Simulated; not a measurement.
**Nudged elastic band, with input and output: C4H13NSi (part 1 of 2)**

- system: C4H13NSi
- method: RHF/cc-pVDZ

It belongs to a series of runs on one base structure; here: band between the two ends. Figures and captions count atoms from 1; the log counts them from 0 in places.

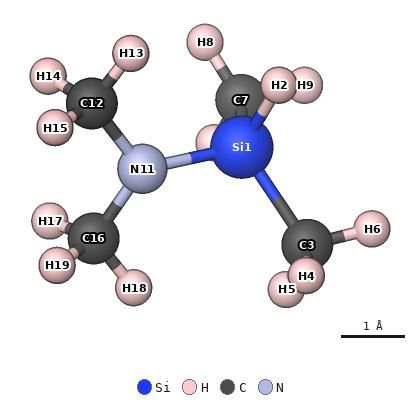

Fig. 1: The starting structure (ball-and-stick view, seen at a tilt; atoms are numbered from 1 in the order of the input).

Summary

| quantity | value |
| --- | --- |
| outcome | converged |
| highest image above the start | 4.024 eV |
| highest image above the end | 2.701 eV |
| hardware | 4 threads of Arm Neoverse V2, 24 GiB of memory available, shared host |
| wall time | 6.5 min (CPU time 24 min) |
| peak memory | 0.44 GiB |

Notes

Whether the highest image is a saddle point, and of what order, was not checked.

Input
```yaml
crystal:
  periodic: [false, false, false]
  atoms:
    - { symbol: Si, position_ang: [0.071431, -0.110813, 0.301672] }
    - { symbol: H, position_ang: [-0.080219, -0.258638, 1.77786] }
    - { symbol: C, position_ang: [1.902615, 0.041315, -0.138296] }
    - { symbol: H, position_ang: [2.443049, -0.877548, 0.103797] }
    - { symbol: H, position_ang: [2.05667, 0.26018, -1.198846] }
    - { symbol: H, position_ang: [2.351129, 0.859547, 0.432976] }
    - { symbol: C, position_ang: [-0.8285, 1.471369, -0.22638] }
    - { symbol: H, position_ang: [-1.889566, 1.427207, 0.036565] }
    - { symbol: H, position_ang: [-0.3978, 2.348807, 0.266113] }
    - { symbol: H, position_ang: [-0.757308, 1.626108, -1.307721] }
    - { symbol: "N", position_ang: [-0.599675, -1.571739, -0.394691] }
    - { symbol: C, position_ang: [-1.784893, -2.182899, 0.168319] }
    - { symbol: H, position_ang: [-1.883994, -1.930288, 1.224762] }
    - { symbol: H, position_ang: [-2.70768, -1.869298, -0.340898] }
    - { symbol: H, position_ang: [-1.726674, -3.274785, 0.095875] }
    - { symbol: C, position_ang: [-0.389868, -1.926515, -1.781301] }
    - { symbol: H, position_ang: [-1.212581, -1.597902, -2.432677] }
    - { symbol: H, position_ang: [0.531882, -1.485022, -2.16351] }
    - { symbol: H, position_ang: [-0.299417, -3.013085, -1.892019] }
basis:
  gaussian: { orbitals: cc-pVDZ }
hamiltonian:
  xc: hf
neb:
  order_check: false
  images: 7
  f_tol: 0.05
  max_iterations: 60
  final_atoms:
    - { symbol: Si, position_ang: [-1.72813361, 0.21773932, 0.49552873] }
    - { symbol: H, position_ang: [2.56918912, 0.27603936, 1.55001635] }
    - { symbol: C, position_ang: [2.76864484, -0.31175164, 0.65253726] }
    - { symbol: H, position_ang: [1.85088302, -0.8073413, 0.33205248] }
    - { symbol: H, position_ang: [3.12577184, 0.34610869, -0.14123526] }
    - { symbol: H, position_ang: [3.52990915, -1.06196388, 0.87120718] }
    - { symbol: C, position_ang: [-1.37084923, 1.60856107, -0.78902492] }
    - { symbol: H, position_ang: [-2.04707198, 1.56019237, -1.65044123] }
    - { symbol: H, position_ang: [-1.51168643, 2.58193575, -0.31087515] }
    - { symbol: H, position_ang: [-0.34292223, 1.56898849, -1.1673791] }
    - { symbol: "N", position_ang: [-1.44625079, -1.23030102, -0.41725531] }
    - { symbol: C, position_ang: [-1.62922699, -2.51742271, 0.23492524] }
    - { symbol: H, position_ang: [-1.9176732, -2.3793165, 1.27623787] }
    - { symbol: H, position_ang: [-2.41030986, -3.10375921, -0.26121685] }
    - { symbol: H, position_ang: [-0.70556584, -3.10563642, 0.21139257] }
    - { symbol: C, position_ang: [-1.06178885, -1.38788637, -1.80765939] }
    - { symbol: H, position_ang: [-1.82776022, -1.94012027, -2.3633838] }
    - { symbol: H, position_ang: [-0.92068062, -0.42701099, -2.29251928] }
    - { symbol: H, position_ang: [-0.12587713, -1.95105372, -1.89130738] }
  initial_path:
    images:
      - { positions_ang: [[0.071431, -0.110813, 0.301672], [-0.080219, -0.258638, 1.77786], [1.902615, 0.041315, -0.138296], [2.443049, -0.877548, 0.103797], [2.05667, 0.26018, -1.198846], [2.351129, 0.859547, 0.432976], [-0.8285, 1.471369, -0.22638], [-1.889566, 1.427207, 0.036565], [-0.3978, 2.348807, 0.266113], [-0.757308, 1.626108, -1.307721], [-0.599675, -1.571739, -0.394691], [-1.784893, -2.182899, 0.168319], [-1.883994, -1.930288, 1.224762], [-2.70768, -1.869298, -0.340898], [-1.726674, -3.274785, 0.095875], [-0.389868, -1.926515, -1.781301], [-1.212581, -1.597902, -2.432677], [0.531882, -1.485022, -2.16351], [-0.299417, -3.013085, -1.892019]] }
      - { positions_ang: [[0.05212378, -0.08178976, 0.22510502], [0.1377465, -0.18826646, 1.69619282], [1.92640542, 0.03813285, 0.02509668], [2.42120215, -0.91192342, 0.17623587], [2.05244931, 0.33267011, -1.01505237], [2.42473454, 0.78430621, 0.63583941], [-0.84699445, 1.483079, -0.32883933], [-1.90538145, 1.38355033, -0.19195125], [-0.52106027, 2.33866942, 0.23544225], [-0.6672337, 1.69302493, -1.36836303], [-0.66201167, -1.55186243, -0.44593308], [-1.73397088, -2.22416835, 0.21251427], [-1.71405573, -1.99049028, 1.26208662], [-2.69668738, -1.92856715, -0.18027619], [-1.65233408, -3.30950036, 0.09042797], [-0.49201144, -1.90661669, -1.84230022], [-1.31108403, -1.52697606, -2.46663549], [0.44534168, -1.50185137, -2.23404188], [-0.45857731, -2.99541952, -1.95394808]] }
      - { positions_ang: [[0.03281655, -0.05276653, 0.14853805], [0.35571199, -0.11789493, 1.61452565], [1.95019584, 0.03495071, 0.18848936], [2.39935529, -0.94629884, 0.24867474], [2.04822862, 0.40516023, -0.83125874], [2.49834009, 0.70906542, 0.83870282], [-0.86548889, 1.494789, -0.43129865], [-1.9211969, 1.33989367, -0.42046751], [-0.64432054, 2.32853184, 0.2047715], [-0.57715939, 1.75994187, -1.42900506], [-0.72434834, -1.53198587, -0.49717516], [-1.68304877, -2.2654377, 0.25670955], [-1.54411745, -2.05069256, 1.29941124], [-2.68569475, -1.98783629, -0.01965439], [-1.57799416, -3.34421572, 0.08498095], [-0.59415488, -1.88671838, -1.90329943], [-1.40958705, -1.45605013, -2.50059398], [0.35880136, -1.51868074, -2.30457376], [-0.61773762, -2.97775404, -2.01587716]] }
      - { positions_ang: [[0.01350933, -0.02374329, 0.07197107], [0.57367749, -0.04752339, 1.53285847], [1.97398626, 0.03176856, 0.35188205], [2.37750844, -0.98067427, 0.32111361], [2.04400793, 0.47765034, -0.6474651], [2.57194563, 0.63382462, 1.04156623], [-0.88398334, 1.506499, -0.53375798], [-1.93701234, 1.296237, -0.64898376], [-0.76758082, 2.31839426, 0.17410074], [-0.48708509, 1.8268588, -1.48964709], [-0.78668501, -1.5121093, -0.54841724], [-1.63212665, -2.30670706, 0.30090482], [-1.37417918, -2.11089484, 1.33673586], [-2.67470213, -2.04710544, 0.14096742], [-1.50365424, -3.37893107, 0.07953392], [-0.69629832, -1.86682007, -1.96429865], [-1.50809008, -1.38512419, -2.53455247], [0.27226104, -1.5355101, -2.37510564], [-0.77689794, -2.96008857, -2.07780625]] }
      - { positions_ang: [[-0.00579789, 0.00527995, -0.00459591], [0.79164298, 0.02284815, 1.45119129], [1.99777669, 0.02858642, 0.51527473], [2.35566158, -1.01504969, 0.39355248], [2.03978723, 0.55014046, -0.46367147], [2.64555118, 0.55858383, 1.24442964], [-0.90247778, 1.518209, -0.63621731], [-1.95282779, 1.25258033, -0.87750001], [-0.89084109, 2.30825668, 0.14342999], [-0.39701079, 1.89377573, -1.55028912], [-0.84902167, -1.49223274, -0.59965932], [-1.58120453, -2.34797641, 0.34510009], [-1.20424091, -2.17109712, 1.37406048], [-2.6637095, -2.10637459, 0.30158922], [-1.42931432, -3.41364643, 0.07408689], [-0.79844176, -1.84692176, -2.02529787], [-1.6065931, -1.31419826, -2.56851096], [0.18572072, -1.55233947, -2.44563753], [-0.93605825, -2.94242309, -2.13973533]] }
      - { positions_ang: [[-0.43638182, 0.05839479, 0.12043525], [1.23602952, 0.08614595, 1.47589756], [2.19049373, -0.0564981, 0.54959036], [2.22946694, -0.96312259, 0.37817748], [2.31128339, 0.49913252, -0.38306242], [2.86664067, 0.1534469, 1.15112403], [-1.01957064, 1.54079702, -0.67441921], [-1.97638884, 1.32948334, -1.07073532], [-1.04605242, 2.37667645, 0.0298537], [-0.38348865, 1.81257892, -1.45456161], [-0.99832895, -1.42674981, -0.55405832], [-1.59321014, -2.39033798, 0.31755638], [-1.38259898, -2.22315197, 1.34960483], [-2.60035959, -2.35572074, 0.1608877], [-1.2483772, -3.33664393, 0.10841331], [-0.86427853, -1.73216291, -1.97088825], [-1.66188488, -1.47067876, -2.51722917], [-0.09087962, -1.27100735, -2.40735797], [-0.73351297, -2.69458075, -2.07762834]] }
      - { positions_ang: [[-0.86696575, 0.11150963, 0.24546641], [1.68041605, 0.14944375, 1.50060382], [2.38321076, -0.14158261, 0.58390599], [2.1032723, -0.91119549, 0.36280248], [2.58277954, 0.44812457, -0.30245337], [3.08773016, -0.25169003, 1.05781841], [-1.1366635, 1.56338503, -0.71262111], [-1.99994989, 1.40638635, -1.26397062], [-1.20126376, 2.44509622, -0.08372258], [-0.36996651, 1.73138211, -1.35883411], [-1.14763623, -1.36126688, -0.50845731], [-1.60521576, -2.43269956, 0.29001267], [-1.56095705, -2.27520681, 1.32514918], [-2.53700968, -2.6050669, 0.02018619], [-1.06744008, -3.25964142, 0.14273973], [-0.93011531, -1.61740407, -1.91647863], [-1.71717666, -1.62715926, -2.46594738], [-0.36747995, -0.98967523, -2.36907841], [-0.53096769, -2.44673841, -2.01552135]] }
      - { positions_ang: [[-1.29754968, 0.16462448, 0.37049757], [2.12480258, 0.21274156, 1.52531009], [2.5759278, -0.22666713, 0.61822162], [1.97707766, -0.8592684, 0.34742748], [2.85427569, 0.39711663, -0.22184431], [3.30881966, -0.65682696, 0.9645128], [-1.25375636, 1.58597305, -0.75082301], [-2.02351093, 1.48328936, -1.45720593], [-1.35647509, 2.51351598, -0.19729887], [-0.35644437, 1.6501853, -1.2631066], [-1.29694351, -1.29578395, -0.46285631], [-1.61722137, -2.47506114, 0.26246895], [-1.73931512, -2.32726166, 1.30069352], [-2.47365977, -2.85441306, -0.12051533], [-0.88650296, -3.18263892, 0.17706615], [-0.99595208, -1.50264522, -1.86206901], [-1.77246844, -1.78363977, -2.41466559], [-0.64408028, -0.70834311, -2.33079884], [-0.32842241, -2.19889607, -1.95341436]] }
      - { positions_ang: [[-1.72813361, 0.21773932, 0.49552873], [2.56918912, 0.27603936, 1.55001635], [2.76864484, -0.31175164, 0.65253726], [1.85088302, -0.8073413, 0.33205248], [3.12577184, 0.34610869, -0.14123526], [3.52990915, -1.06196388, 0.87120718], [-1.37084923, 1.60856107, -0.78902492], [-2.04707198, 1.56019237, -1.65044123], [-1.51168643, 2.58193575, -0.31087515], [-0.34292223, 1.56898849, -1.1673791], [-1.44625079, -1.23030102, -0.41725531], [-1.62922699, -2.51742271, 0.23492524], [-1.9176732, -2.3793165, 1.27623787], [-2.41030986, -3.10375921, -0.26121685], [-0.70556584, -3.10563642, 0.21139257], [-1.06178885, -1.38788637, -1.80765939], [-1.82776022, -1.94012027, -2.3633838], [-0.92068062, -0.42701099, -2.29251928], [-0.12587713, -1.95105372, -1.89130738]] }
```

Launch command:
```bash
dft run input.yaml --threads 4 --pin off --max-ram 5120MiB --backend cpu --events-out ev --progress --plain --runs-dir out
```

Log
```
Engine: dft, aarch64-unknown-linux-gnu
Functional definition: HF
  exchange = exact_x
  correlation = 0
1651 factors; integrals over basis functions are off by at most 3.9e-4 eV
mean field evaluation 1: about -13668.3211 eV, gradient 3.7e1 eV
mean field evaluation 2: about -13668.5364 eV, gradient 3.7e1 eV
mean field evaluation 4: about -13672.4671 eV, gradient 4.5e0 eV
mean field evaluation 8: about -13672.5289 eV, gradient 1.4e-4 eV
mean field -13672.52894004 eV, -502.4561709735 hartree, gradient 2.0e-5 eV, S^2 0.000000; 0 other end points of the search recorded, 0 dependent functions left out
the calculation of the forces begins
reference -13672.52894004 eV, -502.4561709735 hartree; 29, 29 occupied and 124, 124 virtual orbitals, 1651 factors
1651 factors; integrals over basis functions are off by at most 6.1e-4 eV
mean field evaluation 16: about -13671.1967 eV, gradient 1.6e0 eV
mean field -13671.20552432 eV, -502.4075363427 hartree, gradient 1.5e-5 eV, S^2 0.000000; 0 other end points of the search recorded, 0 dependent functions left out
[... from here on the field's lines of each further geometry are left out, up to the last ...]
NEB iter   1: max|band force component| = 1.730e1 eV/Å  barrier→ = 8.7764 eV  barrier← = 7.4530 eV  Δτ_max = 0.2000 Å  (322 SCF iters)
NEB iter   2: max|band force component| = 2.656e0 eV/Å  barrier→ = 4.1228 eV  barrier← = 2.7993 eV  Δτ_max = 0.2000 Å  (223 SCF iters)
NEB iter   3: max|band force component| = 1.350e0 eV/Å  barrier→ = 4.1300 eV  barrier← = 2.8066 eV  Δτ_max = 0.2000 Å  (226 SCF iters)
NEB iter   4: max|band force component| = 1.027e0 eV/Å  barrier→ = 4.2856 eV  barrier← = 2.9622 eV  Δτ_max = 0.2000 Å  (224 SCF iters)
NEB iter   5: max|band force component| = 8.703e0 eV/Å  barrier→ = 4.2507 eV  barrier← = 2.9273 eV  Δτ_max = 0.1011 Å  (225 SCF iters)
NEB iter   6: max|band force component| = 6.541e-1 eV/Å  barrier→ = 4.0827 eV  barrier← = 2.7592 eV  Δτ_max = 0.2000 Å  (225 SCF iters)
NEB iter   7: max|band force component| = 5.444e-1 eV/Å  barrier→ = 3.2503 eV  barrier← = 1.9268 eV  Δτ_max = 0.2000 Å  (222 SCF iters)
NEB iter   8: max|band force component| = 6.294e-1 eV/Å  barrier→ = 2.4019 eV  barrier← = 1.0785 eV  Δτ_max = 0.1014 Å  (219 SCF iters)
NEB iter   9: max|band force component| = 5.699e-1 eV/Å  barrier→ = 2.1286 eV  barrier← = 0.8052 eV  Δτ_max = 0.1005 Å  (221 SCF iters)
NEB iter  10: max|band force component| = 2.695e0 eV/Å  barrier→ = 1.9146 eV  barrier← = 0.5912 eV  CI = image 4  Δτ_max = 0.2000 Å  (222 SCF iters)
NEB iter  11: max|band force component| = 2.265e0 eV/Å  barrier→ = 2.3325 eV  barrier← = 1.0090 eV  CI = image 4  Δτ_max = 0.1966 Å  (222 SCF iters)
NEB iter  12: max|band force component| = 2.697e0 eV/Å  barrier→ = 3.2585 eV  barrier← = 1.9350 eV  CI = image 4  Δτ_max = 0.1991 Å  (218 SCF iters)
NEB iter  13: max|band force component| = 1.826e0 eV/Å  barrier→ = 4.1061 eV  barrier← = 2.7827 eV  CI = image 4  Δτ_max = 0.1984 Å  (221 SCF iters)
NEB iter  14: max|band force component| = 9.187e-1 eV/Å  barrier→ = 4.1514 eV  barrier← = 2.8280 eV  CI = image 4  Δτ_max = 0.1982 Å  (219 SCF iters)
NEB iter  15: max|band force component| = 7.177e-1 eV/Å  barrier→ = 4.1140 eV  barrier← = 2.7905 eV  CI = image 4  Δτ_max = 0.1982 Å  (218 SCF iters)
NEB iter  16: max|band force component| = 5.014e-1 eV/Å  barrier→ = 4.0761 eV  barrier← = 2.7527 eV  CI = image 4  Δτ_max = 0.0779 Å  (211 SCF iters)
NEB iter  17: max|band force component| = 1.752e-1 eV/Å  barrier→ = 4.0538 eV  barrier← = 2.7304 eV  CI = image 4  Δτ_max = 0.0641 Å  (215 SCF iters)
NEB iter  18: max|band force component| = 9.143e-2 eV/Å  barrier→ = 4.0470 eV  barrier← = 2.7236 eV  CI = image 4  Δτ_max = 0.1295 Å  (212 SCF iters)
NEB iter  19: max|band force component| = 1.365e-1 eV/Å  barrier→ = 4.0422 eV  barrier← = 2.7188 eV  CI = image 4  Δτ_max = 0.0652 Å  (217 SCF iters)
NEB iter  20: max|band force component| = 1.151e-1 eV/Å  barrier→ = 4.0389 eV  barrier← = 2.7154 eV  CI = image 4  Δτ_max = 0.1298 Å  (218 SCF iters)
NEB iter  21: max|band force component| = 8.214e-2 eV/Å  barrier→ = 4.0335 eV  barrier← = 2.7101 eV  CI = image 4  Δτ_max = 0.1302 Å  (212 SCF iters)
NEB iter  22: max|band force component| = 1.389e-1 eV/Å  barrier→ = 4.0297 eV  barrier← = 2.7062 eV  CI = image 4  Δτ_max = 0.0652 Å  (216 SCF iters)
NEB iter  23: max|band force component| = 1.134e-1 eV/Å  barrier→ = 4.0278 eV  barrier← = 2.7044 eV  CI = image 4  Δτ_max = 0.0652 Å  (206 SCF iters)
NEB iter  24: max|band force component| = 6.038e-2 eV/Å  barrier→ = 4.0263 eV  barrier← = 2.7029 eV  CI = image 4  Δτ_max = 0.1303 Å  (216 SCF iters)
NEB iter  25: max|band force component| = 8.709e-2 eV/Å  barrier→ = 4.0251 eV  barrier← = 2.7017 eV  CI = image 4  Δτ_max = 0.1304 Å  (224 SCF iters)
NEB iter  26: max|band force component| = 8.771e-2 eV/Å  barrier→ = 4.0249 eV  barrier← = 2.7015 eV  CI = image 4  Δτ_max = 0.1304 Å  (225 SCF iters)
NEB iter  27: max|band force component| = 8.937e-2 eV/Å  barrier→ = 4.0248 eV  barrier← = 2.7014 eV  CI = image 4  Δτ_max = 0.1302 Å  (211 SCF iters)
NEB iter  28: max|band force component| = 1.112e-1 eV/Å  barrier→ = 4.0246 eV  barrier← = 2.7012 eV  CI = image 4  Δτ_max = 0.0652 Å  (195 SCF iters)
NEB iter  29: max|band force component| = 6.773e-2 eV/Å  barrier→ = 4.0246 eV  barrier← = 2.7012 eV  CI = image 4  Δτ_max = 0.1301 Å  (196 SCF iters)
NEB iter  30: max|band force component| = 5.947e-2 eV/Å  barrier→ = 4.0246 eV  barrier← = 2.7011 eV  CI = image 4  Δτ_max = 0.0830 Å  (194 SCF iters)
NEB iter  31: max|band force component| = 5.790e-2 eV/Å  barrier→ = 4.0245 eV  barrier← = 2.7011 eV  CI = image 4  Δτ_max = 0.0969 Å  (191 SCF iters)
the calculation of the forces begins
reference -13671.19891847 eV, -502.4072935824 hartree; 29, 29 occupied and 124, 124 virtual orbitals, 1651 factors
1651 factors; integrals over basis functions are off by at most 9.7e-4 eV
mean field -13668.50439711 eV, -502.3082717487 hartree, gradient 9.8e-6 eV, S^2 0.000000; 1 other end points of the search recorded, 0 dependent functions left out
the calculation of the forces begins
reference -13668.50439711 eV, -502.3082717487 hartree; 29, 29 occupied and 124, 124 virtual orbitals, 1651 factors
NEB iter  32: max|band force component| = 4.950e-2 eV/Å  barrier→ = 4.0245 eV  barrier← = 2.7011 eV  CI = image 4  Δτ_max = 0.0000 Å  (443 SCF iters)
```
